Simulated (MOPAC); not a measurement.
**A workflow on C3H4Se (SMILES C=CC=[Se])**

We compute a structure relaxation (singlet C3H4Se, PM6-ORG), then the harmonic vibrations (singlet C3H4Se, PM6-ORG), then energy and one-electron properties (singlet C3H4Se, PM6-ORG), then the energy (doublet C3H4Se−, PM6-ORG), then a structure relaxation (doublet C3H4Se−, PM6-ORG) of C3H4Se. 

Program for the calculation: MOPAC 23.2.5.

5 further runs of the same task are left out: 1 that didn't finish, 4 set aside as unsound or not needed.

**1. The structure to begin with**

C3H4Se has 8 atoms, charge 0, and is taken as a singlet. SMILES: `C=CC=[Se]`. All atoms were displaced at random from a relaxed shape. The run starts from this shape.

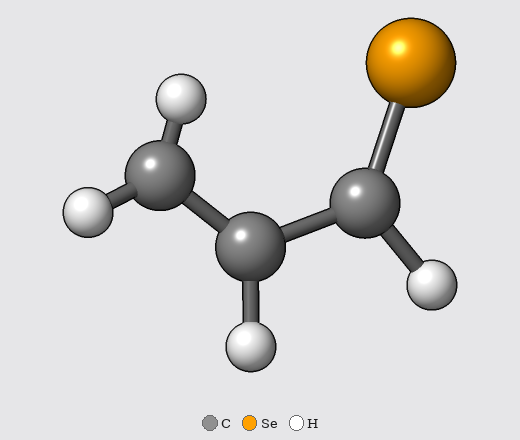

Viewed from a chosen angle; carbon grey, selenium orange, hydrogen white.

**2. A geometry optimisation at PM6-ORG (COSMO methanol) (run 1)**

calc.mop

```
PM6-ORG EPS=32.6 GNORM=0.01 EF CYCLES=300 PRECISE AUX(PRECISION=6) T=10M THREADS=1
job C3H4Se

C     0.000000  0    0.000000  0    0.000000  0   0   0   0
C     1.394859  1    0.000000  0    0.000000  0   1   0   0
C     1.481236  1  122.572180  1    0.000000  0   2   1   0
Se    1.756372  1  130.042190  1   -8.600200  1   3   2   1
H     0.931880  1  112.650250  1   -3.482170  1   1   2   3
H     1.061817  1  126.191900  1  159.250050  1   1   5   2
H     1.174593  1  125.614550  1  167.655100  1   2   1   5
H     1.286089  1  110.813630  1   10.971630  1   3   2   7
```

On the command line:

```sh
$ mopac calc.mop
```

calc.out:

```text
MOPAC v23.2.5
PM6-ORG CALCULATION RESULTS

 *  PM6-ORG    - The PM6-ORG Hamiltonian to be used
 *  EPS=32.6   - USE COSMO IMPLICIT SOLVATION MODEL
 *  PRECISE    - TIGHTER CRITERIA TO BE USED
 *  EF         - USE EF ROUTINE FOR MINIMUM SEARCH
 *  THREADS=1  - MULTI-THREADING NOT USED
 *  CYCLES=    - DO A MAXIMUM OF 300 STEPS
 *  GNORM      - EXIT WHEN GRADIENT NORM DROPS BELOW 0.010
 *  AUX        - OUTPUT AUXILIARY INFORMATION
PM6-ORG EPS=32.6 GNORM=0.01 EF CYCLES=300 PRECISE AUX(PRECISION=6) T=10M THREADS=1
 job C3H4Se

  ATOM    CHEMICAL      BOND LENGTH      BOND ANGLE     TWIST ANGLE
 NUMBER    SYMBOL       (ANGSTROMS)      (DEGREES)       (DEGREES)
   (I)                     NA:I           NB:NA:I       NC:NB:NA:I       NA    NB    NC
     1       C          0.00000000       0.0000000       0.0000000        0     0     0
     2       C          1.39485900  *    0.0000000       0.0000000        1     0     0
     3       C          1.48123600  *  122.5721800  *    0.0000000        2     1     0
     4      Se          1.75637200  *  130.0421900  *   -8.6002000  *     3     2     1
     5       H          0.93188000  *  112.6502500  *   -3.4821700  *     1     2     3
     6       H          1.06181700  *  126.1919000  *  159.2500500  *     1     5     2
     7       H          1.17459300  *  125.6145500  *  167.6551000  *     2     1     5
     8       H          1.28608900  *  110.8136300  *   10.9716300  *     3     2     7

          CARTESIAN COORDINATES

    NO.       ATOM           X           Y           Z

     1         C          0.0000      0.0000      0.0000
     2         C          1.3949      0.0000      0.0000
     3         C          2.1923      1.2483      0.0000
     4        Se          1.6802      2.9163     -0.2011
     5         H         -0.3589      0.8584      0.0522
     6         H         -0.4981     -0.9040      0.2492
     7         H          2.0789     -0.9435      0.1471
     8         H          3.4498      0.9872     -0.0681

           Empirical Formula: C3 H4 Se  =     8 atoms

      MOLECULAR POINT GROUP   :   C1

      RHF CALCULATION, NO. OF DOUBLY OCCUPIED LEVELS = 11

          Geometry optimization using EF

          DIAGONAL MATRIX USED AS START HESSIAN

 CYCLE:     1 TIME:   0.016 TIME LEFT: 10.00M  GRAD.:   176.816 HEAT:  78.91138
 CYCLE:     2 TIME:   0.004 TIME LEFT: 10.00M  GRAD.:    74.100 HEAT:  57.81145
 CYCLE:     3 TIME:   0.008 TIME LEFT: 10.00M  GRAD.:    34.900 HEAT:  51.65156
 CYCLE:     4 TIME:   0.004 TIME LEFT: 10.00M  GRAD.:    23.889 HEAT:  50.24229
 CYCLE:     5 TIME:   0.008 TIME LEFT: 10.00M  GRAD.:    17.679 HEAT:  48.52015
 CYCLE:     6 TIME:   0.004 TIME LEFT: 10.00M  GRAD.:     9.123 HEAT:  48.09814
 CYCLE:     7 TIME:   0.004 TIME LEFT: 10.00M  GRAD.:     5.266 HEAT:  47.89489
 CYCLE:     8 TIME:   0.004 TIME LEFT: 10.00M  GRAD.:     4.946 HEAT:  47.78234
 CYCLE:     9 TIME:   0.008 TIME LEFT: 10.00M  GRAD.:     3.606 HEAT:  47.72805
 CYCLE:    10 TIME:   0.008 TIME LEFT: 10.00M  GRAD.:     1.922 HEAT:  47.70475
 CYCLE:    11 TIME:   0.004 TIME LEFT: 10.00M  GRAD.:     1.411 HEAT:  47.69068
 CYCLE:    12 TIME:   0.004 TIME LEFT: 10.00M  GRAD.:     1.600 HEAT:  47.68024
 CYCLE:    13 TIME:   0.008 TIME LEFT: 10.00M  GRAD.:     1.365 HEAT:  47.67256
 CYCLE:    14 TIME:   0.004 TIME LEFT: 10.00M  GRAD.:     0.809 HEAT:  47.66803
 CYCLE:    15 TIME:   0.008 TIME LEFT: 10.00M  GRAD.:     0.536 HEAT:  47.66575
 CYCLE:    16 TIME:   0.004 TIME LEFT: 10.00M  GRAD.:     0.544 HEAT:  47.66419
 CYCLE:    17 TIME:   0.004 TIME LEFT: 10.00M  GRAD.:     0.443 HEAT:  47.66328
 CYCLE:    18 TIME:   0.008 TIME LEFT: 10.00M  GRAD.:     0.238 HEAT:  47.66303
 CYCLE:    19 TIME:   0.004 TIME LEFT: 10.00M  GRAD.:     0.366 HEAT:  47.66308
 CYCLE:    20 TIME:   0.012 TIME LEFT: 10.00M  GRAD.:     2.231 HEAT:  47.67225
 CYCLE:    21 TIME:   0.004 TIME LEFT: 10.00M  GRAD.:     0.397 HEAT:  47.66362
 CYCLE:    22 TIME:   0.004 TIME LEFT: 10.00M  GRAD.:     0.169 HEAT:  47.66337
 CYCLE:    23 TIME:   0.008 TIME LEFT: 10.00M  GRAD.:     0.146 HEAT:  47.66355
 CYCLE:    24 TIME:   0.004 TIME LEFT: 10.00M  GRAD.:     0.559 HEAT:  47.66227
 CYCLE:    25 TIME:   0.008 TIME LEFT: 10.00M  GRAD.:     0.839 HEAT:  47.66410
 CYCLE:    26 TIME:   0.004 TIME LEFT: 10.00M  GRAD.:     3.029 HEAT:  47.67030
 CYCLE:    27 TIME:   0.027 TIME LEFT: 10.00M  GRAD.:     2.002 HEAT:  47.65682
 CYCLE:    28 TIME:   0.023 TIME LEFT: 10.00M  GRAD.:     1.911 HEAT:  47.65635

     TRUST RADIUS NOW LESS THAN  0.00010 OPTIMIZATION TERMINATING
      THE GEOMETRY MAY NOT BE COMPLETELY OPTIMIZED
      (TO CONTINUE, ADD 'LET DDMIN=0.0' TO THE KEYWORD LINE)

 -------------------------------------------------------------------------------
 PM6-ORG EPS=32.6 GNORM=0.01 EF CYCLES=300 PRECISE AUX(PRECISION=6) T=10M THREADS=1
 job C3H4Se

     GEOMETRY OPTIMISED USING EIGENVECTOR FOLLOWING (EF).
     SCF FIELD WAS ACHIEVED

                              PM6-ORG CALCULATION

          FINAL HEAT OF FORMATION =         47.65635 KCAL/MOL =     199.39416 KJ/MOL
          VAN DER WAALS AREA      =        115.14 SQUARE ANGSTROMS

          DIELECTRIC ENERGY       =         -0.14113 EV
          COSMO AREA              =        115.14 SQUARE ANGSTROMS
          COSMO VOLUME            =        102.25 CUBIC ANGSTROMS

          GRADIENT NORM           =          1.91120          =       0.67571 PER ATOM
          IONIZATION POTENTIAL    =          8.261201 EV
          HOMO LUMO ENERGIES (EV) =         -8.261 -1.650
          NO. OF FILLED LEVELS    =         11
          MOLECULAR WEIGHT        =        119.0246         POINT GROUP:  C1

          MOLECULAR DIMENSIONS (Angstroms)

            Atom       Atom       Distance
            H     6   Se     4     4.47664
            H     8    H     5     3.36448
            H     7    H     5     0.27192

          SCF CALCULATIONS        =         51

          WALL-CLOCK TIME         =      0.262 SECONDS
          COMPUTATION TIME        =      0.234 SECONDS

  ATOM    CHEMICAL      BOND LENGTH      BOND ANGLE     TWIST ANGLE
 NUMBER    SYMBOL       (ANGSTROMS)      (DEGREES)       (DEGREES)
   (I)                     NA:I           NB:NA:I       NC:NB:NA:I       NA    NB    NC
     1       C          0.00000000       0.0000000       0.0000000        0     0     0
     2       C          1.34151636  *    0.0000000       0.0000000        1     0     0
     3       C          1.44128833  *  128.8498279  *    0.0000000        2     1     0
     4      Se          1.74148199  *  128.8186639  *  -10.2070927  *     3     2     1
     5       H          1.08268821  *  126.7153913  *   -0.4336118  *     1     2     3
     6       H          1.08559245  *  113.4009419  *  179.9188394  *     1     5     2
     7       H          1.09667368  *  116.6297158  *  179.5758526  *     2     1     5
     8       H          1.10969433  *  109.4505161  *   -9.7471371  *     3     2     7

                             CARTESIAN COORDINATES

   1    C        0.000000000     0.000000000     0.000000000
   2    C        1.341516356     0.000000000     0.000000000
   3    C        2.245609622     1.122464882     0.000000000
   4   Se        1.890409125     2.810297701    -0.240442294
   5    H       -0.647274866     0.867874336     0.006568158
   6    H       -0.540885427    -0.941233923    -0.005712031
   7    H        1.833070470    -0.980340594    -0.000161937
   8    H        3.280561793     0.763337034     0.176982227

           Empirical Formula: C3 H4 Se  =     8 atoms

      MOLECULAR POINT GROUP   :   C1

                  EIGENVALUES
 -36.21026 -24.77328 -22.05813 -18.31503 -17.71123 -14.87668 -13.67254 -12.36397
 -11.75316  -9.08112  -8.26120  -1.65018   0.81703   1.73507   4.09499   5.02124
   5.39333   5.99102   6.17195   6.85941

              NET ATOMIC CHARGES AND DIPOLE CONTRIBUTIONS

  ATOM NO.   TYPE          CHARGE      No. of ELECS.   s-Pop       p-Pop
    1          C          -0.030536        4.0305     1.04244     2.98809
    2          C          -0.093264        4.0933     1.02844     3.06483
    3          C          -0.129133        4.1291     1.06884     3.06029
    4         Se          -0.070643        6.0706     1.95852     4.11212
    5          H           0.070932        0.9291     0.92907
    6          H           0.067718        0.9323     0.93228
    7          H           0.079757        0.9202     0.92024
    8          H           0.105169        0.8948     0.89483
 DIPOLE           X         Y         Z       TOTAL
 POINT-CHG.    -0.672    -1.650     0.171     1.790
 HYBRID         0.289    -1.341     0.205     1.387
 SUM           -0.383    -2.991     0.376     3.039

          ATOMIC ORBITAL ELECTRON POPULATIONS

     Atom    s        px        py        pz
    1  C   1.04244   1.01195   1.07677   0.89937
    2  C   1.02844   1.00711   1.02569   1.03203
    3  C   1.06884   1.09729   1.06305   0.89996
    4 Se   1.95852   1.93189   0.99633   1.18390
    5  H   0.92907
    6  H   0.93228
    7  H   0.92024
    8  H   0.89483

 *                    *
 * JOB ENDED NORMALLY *
 *                    *

 TOTAL JOB TIME:             0.27 SECONDS

 == MOPAC DONE ==
```

Wall time 0.3 s (1 thread of AMD EPYC 7R43 (Zen 3), shared host).

Steps, from the record of the run:

```tsv
step	energy from the first frame kept (eV)
0	0.0000
2	-1.1821
4	-1.3179
6	-1.3450
8	-1.3522
10	-1.3539
12	-1.3546
14	-1.3549
16	-1.3550
18	-1.3551
20	-1.3550
22	-1.3550
24	-1.3550
26	-1.3553
27	-1.3553
```

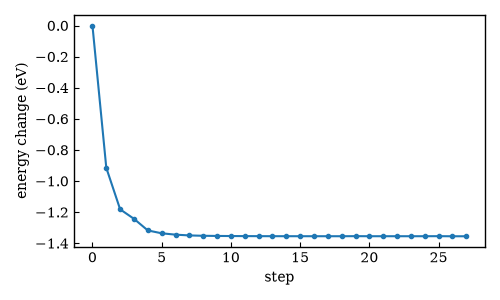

Energy along the run.

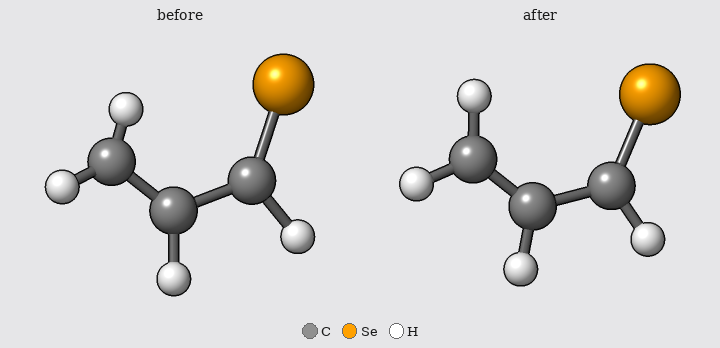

Before and after, at one scale.

After the run. Bond lengths: C1–C2 1.342 Å, C2–C3 1.441 Å, C3–Se4 1.741 Å, C1–H5 1.083 Å, C1–H6 1.086 Å, C2–H7 1.097 Å, C3–H8 1.110 Å. Angles: C1–C2–C3 128.8°, C2–C3–Se4 128.8°, C1–C2–H7 116.6°, C3–C2–H7 114.5°, C2–C1–H5 126.7°, C2–C1–H6 119.9°, C2–C3–H8 109.5°, Se4–C3–H8 121.7°, H5–C1–H6 113.4°.

**3. Vibrational wavenumbers at PM6-ORG (COSMO methanol) (run 2)**

job.mop

```
pm6-org isotope eps=32.6 force thermo(298,598,100) threads=1 aux(precision=6)

C=CC=[Se]
C      0.000000 1     0.000000 1     0.000000 1
C      1.341516 1     0.000000 1     0.000000 1
C      2.245610 1     1.122465 1     0.000000 1
Se     1.890409 1     2.810298 1    -0.240442 1
H     -0.647275 1     0.867874 1     0.006568 1
H     -0.540885 1    -0.941234 1    -0.005712 1
H      1.833070 1    -0.980341 1    -0.000162 1
H      3.280562 1     0.763337 1     0.176982 1
```

On the command line:

```sh
$ mopac job.mop
```

job.out, cut to the lines that bear on the results:

```text
MOPAC v23.2.5
PM6-ORG CALCULATION RESULTS
[...]
           Empirical Formula: C3 H4 Se  =     8 atoms
      MOLECULAR POINT GROUP   :   C1
[...]
 DIPOLE           X         Y         Z       TOTAL
 POINT-CHG.    -0.672    -1.650     0.171     1.790
 HYBRID         0.289    -1.341     0.205     1.387
 SUM           -0.383    -2.991     0.376     3.039
          GRADIENT NORM =   3.89417
                              **** WARNING ****
[...]
           GRADIENT NORM SHOULD BE LESS THAN ABOUT 1.0 FOR THERMO
[...]
         ENERGY IS NOT MEANINGFULL. ZERO POINT ENERGY PRINTED
[...]
 FREQUENCY           -94.75         C 2 -- C 3         +28.9% (-99.9%)      0.0%
[...]
 FREQUENCY           217.19         C 1 -- C 2         +29.6% (323.0%)      0.0%
[...]
 FREQUENCY          2820.59         C 1 -- H 6         +49.5% ( 72.2%)     90.4%
[...]
 FREQUENCY          2852.45         C 3 -- H 8         +94.7% ( 98.2%)    100.0%
[...]
 FREQUENCY          2900.63         C 2 -- H 7         +81.2% ( 91.7%)    100.0%
[...]
 FREQUENCY          2928.06         C 1 -- H 6         +43.6% ( 66.3%)     97.6%
[...]
           FORCE CONSTANT IN CARTESIAN COORDINATES (Millidynes/A)
    ATOM   CHEMICAL       X               Y               Z
   NUMBER   SYMBOL  FORCE CONSTANT  FORCE CONSTANT  FORCE CONSTANT
      1       C       14.166078        7.647444        2.073181
      2       C       13.863463        8.302455        2.084453
      3       C        7.283569        7.608771        2.080982
      4      Se        0.517640        3.791783        0.203927
      5       H        2.232039        2.950880        0.346845
      6       H        1.784179        3.386055        0.345736
      7       H        1.660591        3.935530        0.376536
      8       H        4.049918        1.224898        0.379065
[...]
 * JOB ENDED NORMALLY *
[...]
```

It took 0.32 s on 1 thread of AMD EPYC 7R43 (Zen 3), shared host.

(Part 1 of 2 ends here.)
